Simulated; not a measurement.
C₄H₉NSi (SMILES C=C(C)/C=N/[SiH3])

The calculation's input:

```
crystal:
  periodic: [false, false, false]
  atoms:
    - { symbol: C, position_ang: [-1.5443, 1.3204, -0.5035] }
    - { symbol: C, position_ang: [-1.1141, 0.2098, 0.1129] }
    - { symbol: C, position_ang: [-1.9972, -0.7061, 0.8961] }
    - { symbol: C, position_ang: [0.3303, -0.1632, 0.0312] }
    - { symbol: "N", position_ang: [1.2087, 0.532, -0.6094] }
    - { symbol: Si, position_ang: [2.8364, -0.0737, -0.5826] }
    - { symbol: H, position_ang: [-0.8635, 1.957, -1.0628] }
    - { symbol: H, position_ang: [-2.5846, 1.6242, -0.4672] }
    - { symbol: H, position_ang: [-1.6567, -0.7695, 1.9348] }
    - { symbol: H, position_ang: [-1.9833, -1.7122, 0.4643] }
    - { symbol: H, position_ang: [-3.0365, -0.3612, 0.9058] }
    - { symbol: H, position_ang: [0.5812, -1.0969, 0.5741] }
    - { symbol: H, position_ang: [2.8325, -1.4364, -1.1663] }
    - { symbol: H, position_ang: [3.715, 0.8321, -1.3583] }
    - { symbol: H, position_ang: [3.2759, -0.1563, 0.8308] }
basis:
  gaussian:
    orbitals: def2-SVP
correlation:
  method: mp2
output:
  orbitals: {}
  forces: true
```

The fields and orbitals are those of the mean-field reference, not of the correlated method; not at a stationary point (largest force 1.2 eV/Å).

Level of theory: MP2, Gaussian basis.

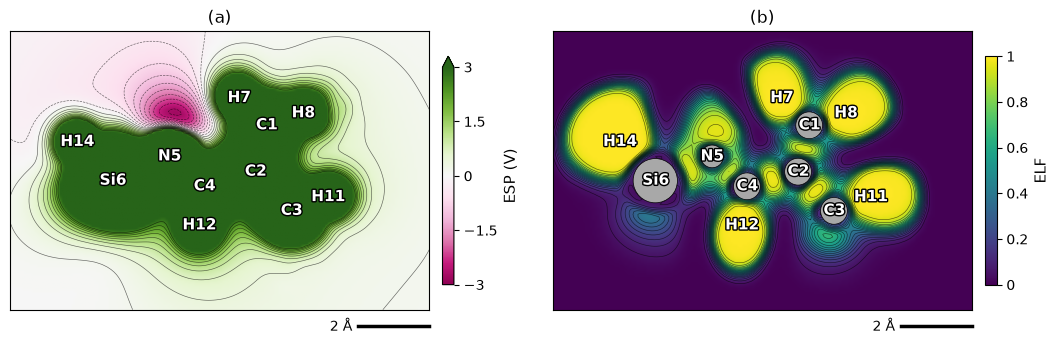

Figure 1. (a) molecular electrostatic potential; (b) ELF on the plane of atoms C1, C2 and C4. Grey discs cover the atomic cores in the ELF map.

> What do the fields say about this system?

The section cuts through C, N, Si and H sites.
C–N (1.29 Å): the ELF peaks at about 0.90 between the atoms; localised, covalent bonding.
C–C (1.34 Å): the ELF peaks at about 0.95 between the atoms: a short, multiple covalent bond.
Si–N (1.74 Å): the ELF peaks at about 0.95 between the atoms (a shared but strongly polarised pair).
C–H (1.08 Å): the ELF climbs to about 1 towards the hydrogen, as it does in any bond to H; an ordinary covalent bond to hydrogen.
C–C (1.49 Å): the ELF peaks at about 1 between the atoms: localised, covalent bonding.
The ELF also peaks beside N5, away from the bonds: lone-pair regions.
In this plane, outside the dense part of the molecule, the potential is most negative (−2.8 V) near N5.

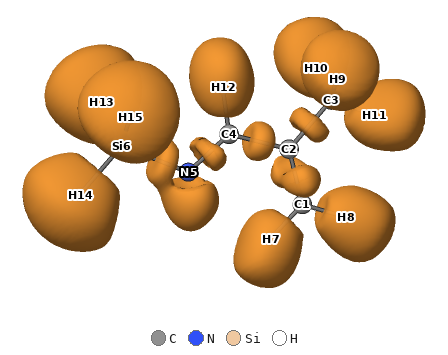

Figure 2. Isosurface of the ELF at 0.8 (orange), seen at a tilt. Only the valence region is drawn (cores and ρ < 0.01 e/Å³ removed).

> Where are the electrons localised?

The surface consists of three regions between bonded C–C atoms (shared pairs), one region between bonded C–N atoms (shared pairs), nine regions around hydrogen nuclei and one region on N in which the atom's valence shell and bonds are merged.

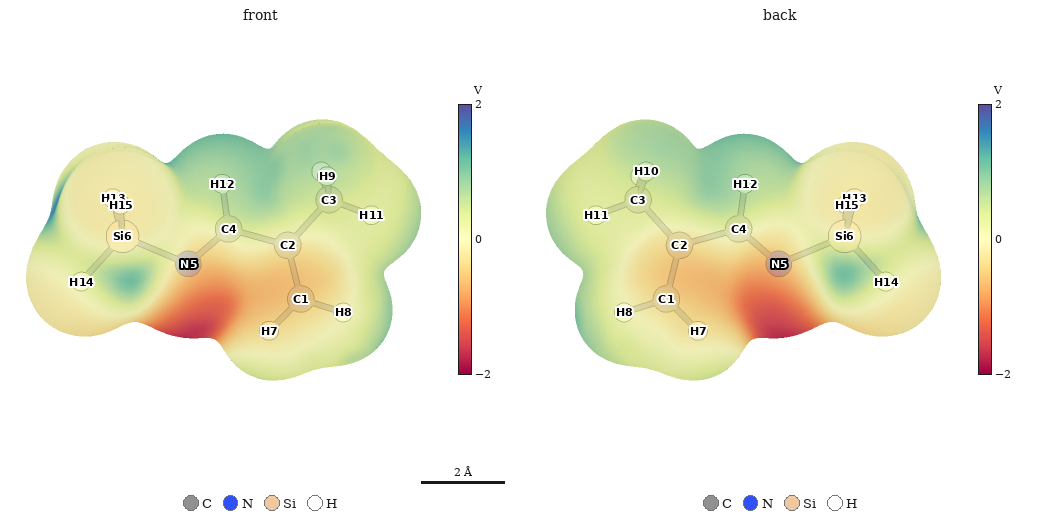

Figure 3. The molecular electrostatic potential painted on the density surface at 0.002 e/bohr³, seen from the front and from behind; red is negative and blue positive.

> Which sites attract a positive test charge, and which a negative one?

A positive charge is drawn to the negative regions and a negative charge to the positive ones. The most negative region (about −1.7 V) lies over N5, the most positive (about +1.4 V) over Si6. N5 is a likely acceptor of a hydrogen bond.

Time and hardware: the run behind this (15 atoms in its input) took 9.4 s of wall time on one thread of Arm Neoverse V1. The host was shared, so the time is rough. The program was a development build.
